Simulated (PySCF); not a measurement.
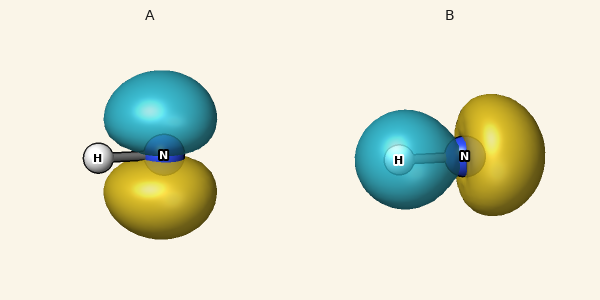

NH (triplet). Two frontier α-spin orbitals, each drawn at the value that holds 80 % of its norm (yellow and cyan are the two phases), in no order; of a degenerate pair one member is drawn.

Level of theory: PySCF, PBE0/def2-TZVPP, non-relativistic Hamiltonian with scalar-relativistic core potentials where named, at a bond length of 1.039 Å.

### Label each orbital by symmetry, say whether it is occupied, and order them by energy.

Orbital B: σ, occupied in this spin, −11.39 eV; mainly on N (75 %).
Orbital A: π, occupied in this spin, −9.71 eV; mainly on N (100 %).
